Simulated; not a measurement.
**The 3-layer 1T-ZrS2 (AA) under a gate**

Aim: charge, voltage and capacitance of the 3-layer 1T-ZrS2 (AA) in a field-effect set-up.

Calculated with an electronic-structure code; plane-wave DFT, PBE-D3(BJ), built-in PAW.

## 1. The structure

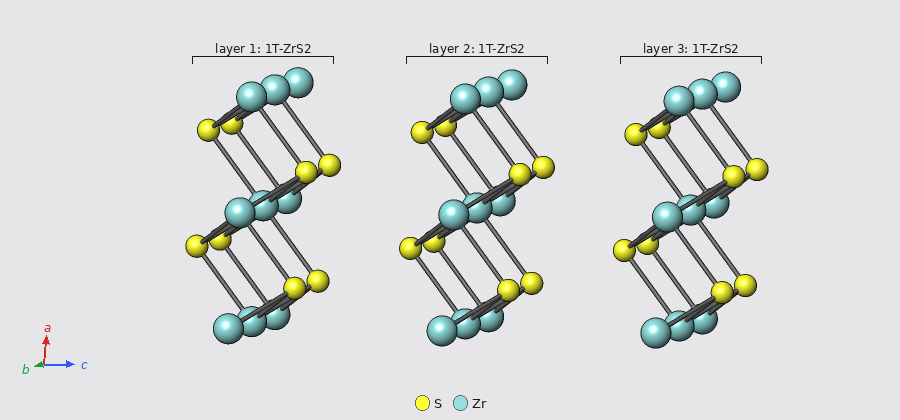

The starting structure, seen from the side, with the c axis across the page (sulfur yellow, zirconium light teal). 2×2×1 cells are drawn. Some periodic images of atoms are drawn too.

The cell holds 9 atoms: 6 S and 3 Zr. Cell: a = 3.680 Å, b = 3.680 Å, c = 61.952 Å, α = 90.0°, β = 90.0°, γ = 120.0°. Regions: layer 1: 1T-ZrS2, 3 atoms (2 S and 1 Zr); layer 2: 1T-ZrS2, 3 atoms (2 S and 1 Zr); layer 3: 1T-ZrS2, 3 atoms (2 S and 1 Zr). Vacuum lies along c.

## 2. Relaxing the slab

The starting cell is a guess, so the in-plane lattice and the atoms are relaxed first, with the slab cut off from its images along the normal.

File input.yaml:

```yaml
crystal:
  lattice:
    - [3.68, 0.0, 0.0]
    - [-1.84, 3.1869734859, 0.0]
    - [0.0, 0.0, 61.9524123884]
  atoms:
    - { symbol: S, position: [0.6666666667, 0.3333333333, 0.3752880494] }
    - { symbol: Zr, position: [0.0, 0.0, 0.4007172781] }
    - { symbol: S, position: [0.3333333333, 0.6666666667, 0.4261465068] }
    - { symbol: S, position: [0.6666666667, 0.3333333333, 0.4745707713] }
    - { symbol: Zr, position: [0.0, 0.0, 0.5] }
    - { symbol: S, position: [0.3333333333, 0.6666666667, 0.5254292287] }
    - { symbol: S, position: [0.6666666667, 0.3333333333, 0.5738534932] }
    - { symbol: Zr, position: [0.0, 0.0, 0.5992827219] }
    - { symbol: S, position: [0.3333333333, 0.6666666667, 0.6247119506] }
  periodic: [true, true, false]
kpoints:
  mp_grid: { grid: [12, 12, 1] }
hamiltonian:
  xc: pbe
  dispersion: d3bj
scf:
  occupations: { method: fermi_dirac, width: 0.05 }
  convergence: { dr2_threshold: 1.0e-09 }
relax:
  f_tol: 0.004
  max_steps: 90
  cell: {}
output:
  write_potential: true
  write_density: true
  volumetric_format: npy
```

Started as:

```
> dft run input.yaml --threads 4 --pin off --max-ram 16384MiB --backend cpu --events-out ev --progress --plain --runs-dir out
```

Numbers of over 12 decimals in the logs are rounded to 6 here.

Log:

```text
Warning: relax.cell: scf.convergence.dr2_threshold = 1e-9 eV is looser than the 1.38926344052e-10 eV advised for a relaxation that steers and ends on the stress (1e-10 eV for each atom of the cell: 9, times the square of relax.cell.stress_2d_tol = 0.05 N/m over 25.5 Å (the atoms' height at the walk's start and 5 Å past either face), 1.964e-2 GPa, over a crystal's default 0.05). What an SCF threshold leaves in a stress goes as its square root, and in the free energy as the threshold itself, and one threshold admits the most on a small cell: [figures from the program's tests cut] Set scf.convergence.dr2_threshold to 1.38926344052e-10 eV or tighter. [rest of the remark cut]
Engine: dft, aarch64-unknown-linux-gnu
Pseudopotentials: kind: paw
Pseudopotential: S, paw, valence charge 6, recommended cutoff 420 eV (normal), S.paw
Pseudopotential: Zr, paw, valence charge 12, recommended cutoff 420 eV (normal), Zr.paw
Functional definition: PBE
  parameter kappa = 0.804
  parameter beta = 0.066725
  exchange = pbe_x(kappa = kappa, mu = beta*pi^2/3)
  correlation = pbe_c(beta = beta)
Crystal: 9 atoms, lattice volume = 726.582 Å³
Basis set: ecut = 420 eV, 14175 PW (Γ), exchange–correlation on 50×50×864 points (8 copies of the dense FFT grid, shifted against one another)
Bands: 45, of which v1, the nominal top of the filled ones, is band 36 counted from 1 (35 counted from 0)
Symmetry: 12 space group operations
Space group: P-3m1 (ITA 164), of the structure as read, at distance tolerance 9.0e-5 Å
k-points: 19 of 144
Non-local potential: S, projectors of the file, l = 0: 2, l = 1: 2, l = 2: 2
Non-local potential: Zr, projectors of the file, l = 0: 3, l = 1: 2, l = 2: 2, l = 3: 2
PAW form: soft (Blöchl's): semilocal exchange-correlation on the pseudo side does not see the compensation charge
PAW one-centre angular grid: S, 110 points (default); XC on 64 Gauss nodes
PAW one-centre angular grid: Zr, 590 points (default); XC on 64 Gauss nodes
Initial density: superposition of atomic densities (neutral atoms: chi_scale 0, normalization atom), corrected by the library's trained network
Initial wavefunctions: pseudopotential atomic-orbital guess
Functional: x = pbe(κ = 0.804, μ = 0.219515), c = pbe(β = 0.066725)
SCF iter   1: F=—  HF=-17980.076924 eV  |F-HF|=—  |Δ(HF+E_count)|=         —  Δρ=7.03e-4  dr2=1.73e-2  ethr=1.77e-3  ⟨swp⟩=10.1  Hψ=4968  notcnv=0  defer=3
preconditioner: auto → Resta (q_TF=auto, 1.856 Å⁻¹)  ε∞=2.9  [insulator: Δε(μ)=0.711 eV  Ē_g=6.886 eV  σ=0.050 eV  W_gap=1.00  n_scr=36 (ndim 8)  ℏωp=9.5 eV  f_vac=0.693  D(μ)=0.00/eV (n_scr^D=0)  ε∞_Penn≈2.9  vacuum switching on, ρ_ref=3.4e-3 e/Å³]
SCF iter   2: F=—  HF=-17980.076278 eV  |F-HF|=—  |Δ(HF+E_count)|=   6.45e-4  Δρ=5.57e-4  dr2=1.25e-2  ethr=2.40e-5  ⟨swp⟩=3.3  Hψ=2118  notcnv=0  defer=37
SCF iter   3: F=—  HF=-17980.075289 eV  |F-HF|=—  |Δ(HF+E_count)|=   9.89e-4  Δρ=2.49e-4  dr2=7.51e-4  ethr=1.74e-5  ⟨swp⟩=2.0  Hψ=1055  notcnv=0  defer=37
SCF iter   4: F=—  HF=-17980.076205 eV  |F-HF|=—  |Δ(HF+E_count)|=   9.16e-4  Δρ=1.02e-4  dr2=1.85e-4  ethr=1.04e-6  ⟨swp⟩=3.1  Hψ=1646  notcnv=0  defer=37
SCF iter   5: F=—  HF=-17980.076334 eV  |F-HF|=—  |Δ(HF+E_count)|=   1.29e-4  Δρ=4.07e-5  dr2=2.48e-5  ethr=2.57e-7  ⟨swp⟩=2.4  Hψ=1439  notcnv=0  defer=37
SCF iter   6: F=—  HF=-17980.076566 eV  |F-HF|=—  |Δ(HF+E_count)|=   2.32e-4  Δρ=1.47e-5  dr2=4.66e-6  ethr=3.44e-8  ⟨swp⟩=2.7  Hψ=1611  notcnv=0  defer=37
SCF iter   7: F=—  HF=-17980.076846 eV  |F-HF|=—  |Δ(HF+E_count)|=   2.80e-4  Δρ=5.62e-6  dr2=3.26e-7  ethr=6.47e-9  ⟨swp⟩=3.2  Hψ=1610  notcnv=0  defer=38
SCF iter   8: F=—  HF=-17980.076847 eV  |F-HF|=—  |Δ(HF+E_count)|=   9.62e-7  Δρ=3.95e-6  dr2=3.64e-7  ethr=4.53e-10  ⟨swp⟩=3.3  Hψ=1839  notcnv=0  defer=38
SCF iter   9: F=—  HF=-17980.076847 eV  |F-HF|=—  |Δ(HF+E_count)|=   4.80e-8  Δρ=6.09e-7  dr2=4.53e-9  ethr=4.53e-10  ⟨swp⟩=2.1  Hψ=1145  notcnv=0  defer=38
SCF iter  10: F=-17980.076847 eV  HF=-17980.076847 eV  |F-HF|=2.28e-9  |Δ(HF+E_count)|=   1.13e-8  Δρ=2.45e-7  dr2=5.43e-10  ethr=1.39e-12  ⟨swp⟩=12.3  Hψ=7346  notcnv=0
SCF 1 converged in 10 iterations: F = -17980.076847 eV  dr2 = 5.43e-10
  greatest PAW one-centre occupation: 0.995 electrons in one spin orbital (limit 2), on the Zr atom at site 4 (counted from 0), in its partial waves of l = 0
relax step   1: F+E_penalty+E_count = -17980.07684663 eV  Δ(F+E_penalty+E_count) = +0.000e0 eV  max|allowed force component| = 1.362e0 eV/Å  Δτ_max = 0.0000 Å  P = -11.510 N/m  Ω = 726.582 Å³  fix = [c, alpha, beta]  reactions: c -0.000 N/m  (10 SCF iters, accepted)
Crystal: 9 atoms, lattice volume = 712.403 Å³
Basis set: ecut = 420 eV, 13719 PW (Γ), exchange–correlation on 50×50×864 points (8 copies of the dense FFT grid, shifted against one another)
Initial density: handed on by an earlier stage of this run
Initial wavefunctions: those handed on with the density
iter 1 solved again at ethr=1.28e-3 eV; its pass at ethr=3.10e-3 eV (dr2=9.21e-1 eV) is discarded
SCF iter   1: F=—  HF=-17980.671430 eV  |F-HF|=—  |Δ(HF+E_count)|=         —  Δρ=6.02e-3  dr2=1.04e0  ethr=1.28e-3  ⟨swp⟩=2.0  Hψ=5630  notcnv=0
preconditioner: auto → Resta (q_TF=auto, 1.862 Å⁻¹)  ε∞=2.8  [insulator: Δε(μ)=1.114 eV  Ē_g=7.204 eV  σ=0.050 eV  W_gap=1.00  n_scr=36 (ndim 8)  ℏωp=9.6 eV  f_vac=0.699  D(μ)=0.00/eV (n_scr^D=0)  ε∞_Penn≈2.8  vacuum switching on, ρ_ref=3.8e-3 e/Å³]
SCF iter   2: F=—  HF=-17980.465901 eV  |F-HF|=—  |Δ(HF+E_count)|=   2.06e-1  Δρ=2.77e-3  dr2=9.47e-2  ethr=1.28e-3  ⟨swp⟩=3.1  Hψ=1614  notcnv=0
SCF iter   3: F=—  HF=-17980.443943 eV  |F-HF|=—  |Δ(HF+E_count)|=   2.20e-2  Δρ=1.04e-3  dr2=1.04e-2  ethr=1.31e-4  ⟨swp⟩=2.9  Hψ=1827  notcnv=0
SCF iter   4: F=—  HF=-17980.442338 eV  |F-HF|=—  |Δ(HF+E_count)|=   1.61e-3  Δρ=3.78e-4  dr2=2.47e-3  ethr=1.45e-5  ⟨swp⟩=3.2  Hψ=1863  notcnv=0  defer=1
SCF iter   5: F=—  HF=-17980.442257 eV  |F-HF|=—  |Δ(HF+E_count)|=   8.08e-5  Δρ=1.96e-4  dr2=1.17e-3  ethr=3.43e-6  ⟨swp⟩=2.8  Hψ=1432  notcnv=0  defer=1
SCF iter   6: F=—  HF=-17980.442184 eV  |F-HF|=—  |Δ(HF+E_count)|=   7.30e-5  Δρ=6.96e-5  dr2=1.12e-4  ethr=1.63e-6  ⟨swp⟩=2.2  Hψ=1110  notcnv=0  defer=1
SCF iter   7: F=—  HF=-17980.442186 eV  |F-HF|=—  |Δ(HF+E_count)|=   2.10e-6  Δρ=1.50e-5  dr2=1.97e-6  ethr=1.56e-7  ⟨swp⟩=3.1  Hψ=1542  notcnv=0  defer=1
SCF iter   8: F=—  HF=-17980.442446 eV  |F-HF|=—  |Δ(HF+E_count)|=   2.60e-4  Δρ=4.31e-6  dr2=3.42e-7  ethr=2.73e-9  ⟨swp⟩=3.3  Hψ=1947  notcnv=0  defer=1
[...]
SCF iter   6: F=—  HF=-17980.656232 eV  |F-HF|=—  |Δ(HF+E_count)|=   7.92e-5  Δρ=5.60e-5  dr2=1.63e-5  ethr=3.04e-7  ⟨swp⟩=3.1  Hψ=1840  notcnv=0
SCF iter   7: F=—  HF=-17980.656298 eV  |F-HF|=—  |Δ(HF+E_count)|=   6.63e-5  Δρ=1.34e-5  dr2=3.04e-6  ethr=2.26e-8  ⟨swp⟩=3.2  Hψ=1693  notcnv=0
SCF iter   8: F=—  HF=-17980.656573 eV  |F-HF|=—  |Δ(HF+E_count)|=   2.75e-4  Δρ=5.45e-6  dr2=5.81e-7  ethr=4.22e-9  ⟨swp⟩=3.1  Hψ=1620  notcnv=0
SCF iter   9: F=—  HF=-17980.656573 eV  |F-HF|=—  |Δ(HF+E_count)|=   4.74e-8  Δρ=1.85e-6  dr2=2.31e-8  ethr=8.07e-10  ⟨swp⟩=2.6  Hψ=1411  notcnv=0
SCF iter  10: F=—  HF=-17980.656573 eV  |F-HF|=—  |Δ(HF+E_count)|=   1.67e-8  Δρ=4.30e-7  dr2=2.37e-9  ethr=3.21e-11  ⟨swp⟩=3.4  Hψ=1986  notcnv=0
SCF iter  11: F=-17980.656573 eV  HF=-17980.656573 eV  |F-HF|=2.55e-11  |Δ(HF+E_count)|=   1.78e-9  Δρ=1.26e-7  dr2=2.97e-10  ethr=1.39e-12  ⟨swp⟩=11.2  Hψ=6625  notcnv=0
SCF 3 converged in 11 iterations: F = -17980.656573 eV  dr2 = 2.97e-10
relax step   3: F+E_penalty+E_count = -17980.65657293 eV  Δ(F+E_penalty+E_count) = -2.141e-1 eV  max|allowed force component| = 8.079e-2 eV/Å  Δτ_max = 0.1935 Å  P = -1.170 N/m  Ω = 713.399 Å³  energy of the carried Pulay correction = +3.175e-4 eV  fix = [c, alpha, beta]  reactions: c -0.000 N/m  (11 SCF iters, accepted)
[...]
relax step   4: F+E_penalty+E_count = -17980.68910419 eV  Δ(F+E_penalty+E_count) = -3.253e-2 eV  max|allowed force component| = 5.942e-2 eV/Å  Δτ_max = 0.1946 Å  P = -0.158 N/m  Ω = 709.211 Å³  energy of the carried Pulay correction = +4.196e-4 eV  fix = [c, alpha, beta]  reactions: c -0.000 N/m  (11 SCF iters, accepted)
[...]
relax step   5: F+E_penalty+E_count = -17980.69259828 eV  Δ(F+E_penalty+E_count) = -3.494e-3 eV  max|allowed force component| = 2.802e-2 eV/Å  Δτ_max = 0.1584 Å  P = +0.080 N/m  Ω = 710.114 Å³  energy of the carried Pulay correction = +3.975e-4 eV  fix = [c, alpha, beta]  reactions: c +0.000 N/m  (12 SCF iters, accepted)
[...]
relax step   6: F+E_penalty+E_count = -17980.69425573 eV  Δ(F+E_penalty+E_count) = -1.657e-3 eV  max|allowed force component| = 7.937e-3 eV/Å  Δτ_max = 0.0342 Å  P = +0.011 N/m  Ω = 710.608 Å³  energy of the carried Pulay correction = +3.855e-4 eV  fix = [c, alpha, beta]  reactions: c +0.000 N/m  (10 SCF iters, accepted)
[...]
relax step   7: F+E_penalty+E_count = -17980.69450473 eV  Δ(F+E_penalty+E_count) = -2.490e-4 eV  max|allowed force component| = 1.419e-3 eV/Å  Δτ_max = 0.0193 Å  P = -0.007 N/m  Ω = 710.604 Å³  energy of the carried Pulay correction = +3.856e-4 eV  fix = [c, alpha, beta]  reactions: c -0.000 N/m  (10 SCF iters, accepted)
Initial wavefunctions: pseudopotential atomic-orbital guess (no wavefunctions were taken with the density)
iter 1 solved again at ethr=5.05e-8 eV; its pass at ethr=3.10e-3 eV (dr2=3.63e-5 eV) is discarded
SCF iter   1: F=—  HF=-17980.693664 eV  |F-HF|=—  |Δ(HF+E_count)|=         —  Δρ=1.06e-5  dr2=9.57e-8  ethr=5.05e-8  ⟨swp⟩=7.0  Hψ=9822  notcnv=0
preconditioner: auto → Resta (q_TF=auto, 1.863 Å⁻¹)  ε∞=2.8  [insulator: Δε(μ)=0.973 eV  Ē_g=7.265 eV  σ=0.050 eV  W_gap=1.00  n_scr=36 (ndim 8)  ℏωp=9.7 eV  f_vac=0.709  D(μ)=0.00/eV (n_scr^D=0)  ε∞_Penn≈2.8  vacuum switching on, ρ_ref=3.8e-3 e/Å³]
SCF iter   2: F=—  HF=-17980.694066 eV  |F-HF|=—  |Δ(HF+E_count)|=   4.03e-4  Δρ=5.43e-6  dr2=2.58e-8  ethr=1.33e-10  ⟨swp⟩=3.8  Hψ=2397  notcnv=0
SCF iter   3: F=—  HF=-17980.694067 eV  |F-HF|=—  |Δ(HF+E_count)|=   7.73e-8  Δρ=1.25e-6  dr2=2.12e-8  ethr=3.58e-11  ⟨swp⟩=2.5  Hψ=1706  notcnv=0
SCF iter   4: F=-17980.694067 eV  HF=-17980.694067 eV  |F-HF|=2.47e-10  |Δ(HF+E_count)|=   2.41e-9  Δρ=2.60e-7  dr2=1.87e-10  ethr=1.39e-12  ⟨swp⟩=15.2  Hψ=8310  notcnv=0
SCF 8 converged in 4 iterations: F = -17980.694067 eV  dr2 = 1.87e-10
relax step   8: F+E_penalty+E_count = -17980.69406655 eV  Δ(F+E_penalty+E_count) = +4.382e-4 eV  max|allowed force component| = 1.313e-3 eV/Å  Δτ_max = 0.0000 Å  P = -0.004 N/m  Ω = 710.604 Å³  fix = [c, alpha, beta]  reactions: c -0.000 N/m  stress off target by 4.38e-3 N/m on what of the cell is left free  SCF on the basis re-selected at this cell (its energy is not comparable with the rows above)  (4 SCF iters)
basis re-selected at this cell: Δ(F+E_penalty+E_count) = +4.382e-4 eV, ΔP = +0.002 N/m vs the last step (what re-selecting the basis moved, of the pressure what is left beyond the Pulay correction that the steps carried, after the strain that the cell walked since its last selection, with what the two solves' SCF thresholds leave and, on support functions, any second-order correction that the steps lacked; it is no m [...]
SCF converged after 4 iterations
Free energy (F): -17980.694067 eV
Harris-Foulkes:  -17980.694067 eV  (|F-HF|=2.47e-10)
Internal energy: -17980.694059 eV  (E = F + TS)
E sigma→0 (E₀):  -17980.694063 eV
Entropy (-TS):   -0.000008 eV (-0.001 meV/atom)
Fermi energy:    -5.874836 eV
--- Per-component energies (eV) ---
  E_band       = -1457.513102
  E_kinetic    = 1641.959821
  E_local      = -409654.775533  (includes V_loc(G=0)·N_el)
  E_nonlocal   = 403.983212
  E_hartree    = 203760.439174
  E_xc         = -1071.307753
  E_vxc        = -1101.843537  (∫ρ·V_xc dr)
  E_paw        = -12461.595291  (= ΣΔE_a)
  E_vpaw       = -267.715390  (= ΣTr[D̂ρ^β])
  E_aug_tail   = 0.000080  (compensation charges beyond the density's cutoff)
  E_ewald      = 199403.494733
  E_disp       = -2.892501  (pairwise vdW)
  E_smearing   = -0.000008  (= −TS)
  E_closure    = 0.000000  (closes the sum)
  Σ components = -17980.694067   (vs F -17980.694067, Δ=0.00e0)
--- Forces (eV/Å), atoms counted from 1 ---
  atom   1  S      0.00000000     0.00000000     0.00004337
  atom   2  Zr    -0.00000000    -0.00000000     0.00022240
  atom   3  S      0.00000000    -0.00000000    -0.00131253
  atom   4  S      0.00000000     0.00000000     0.00123490
  atom   5  Zr    -0.00000000    -0.00000000     0.00000000
  atom   6  S     -0.00000000    -0.00000000    -0.00123490
  atom   7  S      0.00000000     0.00000000     0.00131253
  atom   8  Zr    -0.00000000     0.00000000    -0.00022240
  atom   9  S     -0.00000000    -0.00000000    -0.00004337
  max |Σ_I F_I| component: 1.84e-17 eV/Å
--- 2D stress c σ (N/m, compression-positive) ---
       -0.004376      -0.000000      -0.000000
       -0.000000      -0.004376      -0.000000
       -0.000000      -0.000000      -0.000000
  P = ½ c Tr σ = -0.0044 N/m
--- Band table (eV; the first three rows and the last of 19) ---
  k-point 0: bands = [... 32 lower, -6.4272, -6.4272, -6.3731, -6.3731, -4.7485, -4.7485, -4.7219, -4.7219, ... 5 higher]
  k-point 1: bands = [... 32 lower, -6.7343, -6.6321, -6.5671, -6.4080, -4.6895, -4.6555, -4.6369, -4.5003, ... 5 higher]
  k-point 2: bands = [... 32 lower, -7.0000, -6.9239, -6.8119, -6.4491, -4.7542, -4.7290, -4.7161, -3.9998, ... 5 higher]
  k-point 18: bands = [... 32 lower, -8.1471, -8.1471, -8.0080, -7.7784, -4.0048, -3.9481, -3.9117, -3.3929, ... 5 higher]
  the weakly bound empty levels are not read free of the cell's end (no_gap_told)
--- Relaxed structure (7 steps of the walk, 7 accepted, 1 SCFs on fresh bases) ---
  F+E_penalty+E_count = -17980.69406655 eV   max|allowed force component| = 1.313e-3 eV/Å   (the final SCF, on the basis selected at the relaxed cell)
  cell:  # Å, volume = 710.6039 Å³
    - [3.639313, 0, 0]
    - [-1.819656, 3.151737, 0]
    - [0, 0, 61.9524123884]
  atoms:
    - { symbol: S, position: [0.666667, 0.333333, 0.383915] }
    - { symbol: Zr, position: [1.2717468413335671e-17, 0, 0.407522] }
    - { symbol: S, position: [0.333333, 0.666667, 0.431079] }
    - { symbol: S, position: [0.666667, 0.333333, 0.476455] }
    - { symbol: Zr, position: [0, 0, 0.500000] }
    - { symbol: S, position: [0.333333, 0.666667, 0.523545] }
    - { symbol: S, position: [0.666667, 0.333333, 0.568921] }
    - { symbol: Zr, position: [-1.2717468413335668e-17, 0, 0.592478] }
    - { symbol: S, position: [0.333333, 0.666667, 0.616085] }
```

Elapsed: 2.7 min, on 4 threads of Arm Neoverse N1, shared host; peak memory 1.6 GiB.

Relaxation path:

```tsv
step	energy less that of the first step (eV)	largest force component (eV/Å)	volume (Å³)
1	0.0000	1.3620	726.58
2	-0.3656	0.9166	712.40
3	-0.5797	0.0808	713.40
4	-0.6123	0.0594	709.21
5	-0.6158	0.0280	710.11
6	-0.6174	0.0079	710.61
7	-0.6177	0.0014	710.60
8*	-0.6172	0.0013	710.60
```

Relaxation steps marked * repeat the geometry before them on a plane-wave basis chosen anew for their cell, so energy and pressure can jump there.

The run keeps the 12 symmetry operations that it works with, so distortions that break them were not tested.

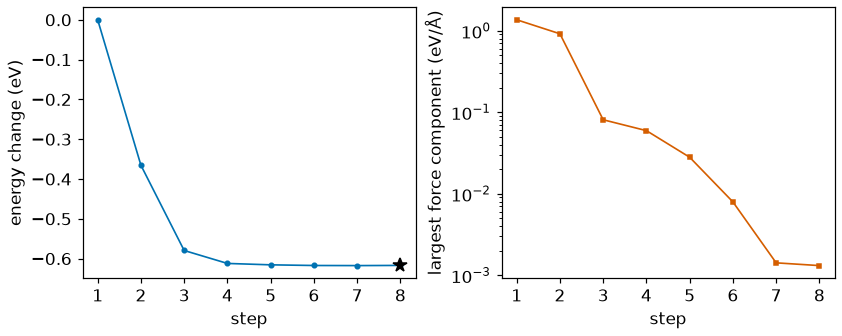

Energy and largest force along the relaxation. Stars mark steps on a basis chosen anew.

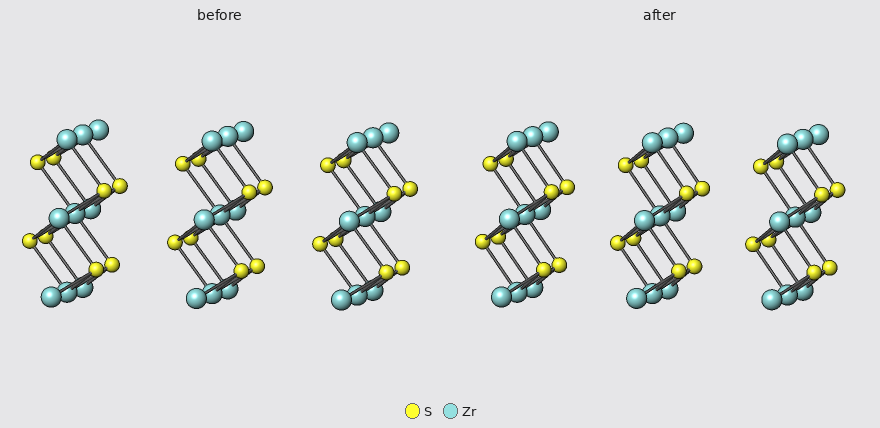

The structure before and after the relaxation, drawn at the same scale.

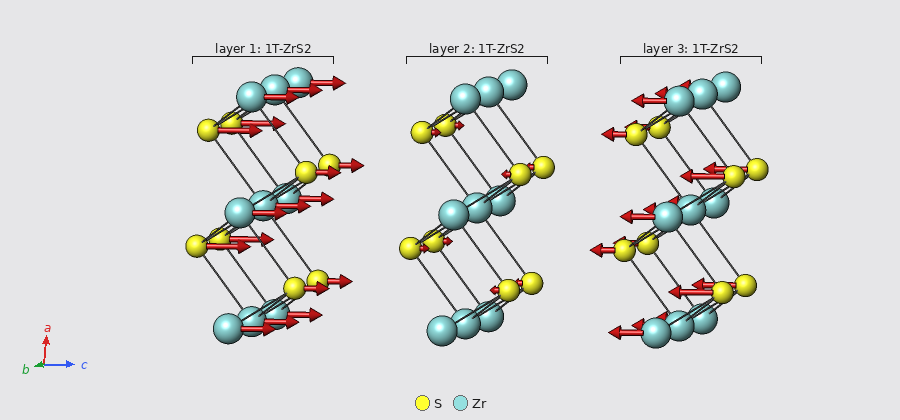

Displacements in the relaxation, exaggerated, measured against the changing cell; the longest in the cell stands for 0.53 Å. 2×2×1 cells are drawn. Some periodic images of atoms are drawn too.

```tsv
cell as run	before	after	change
a (Å)	3.680	3.639	-1.1 %
b (Å)	3.680	3.639	-1.1 %
```

The atoms that moved most (Å, along periodic axes as changes of fractional coordinates times the final cell, across vacuum about the mean position):

```tsv
atom	dx	dy	dz	length
S1	0.000	0.000	0.534	0.534
S9	0.000	0.000	-0.534	0.534
Zr2	0.000	0.000	0.422	0.422
Zr8	0.000	0.000	-0.422	0.422
S7	0.000	0.000	-0.306	0.306
S3	0.000	0.000	0.306	0.306
S4	0.000	0.000	0.117	0.117
S6	0.000	0.000	-0.117	0.117
```

The lattice constant a goes from 3.680 to 3.639 Å.

[end of part 1 of 3]

[Logs are printed without paths, hosts, clocks, repeated set-up lines and the standing remarks that a program may print on its own settings, such as how far it seeks lower states.]

[Hosts, paths, dates, database ids (printed as entryN), source tags and the programs' standing remarks are cut or masked in the printed files.]

[Maps of the electrostatic potential energy from the program leave out the sawtooth potential of an applied field or a dipole correction, so their vacuum need not be flat; planar profiles and work functions include it.]
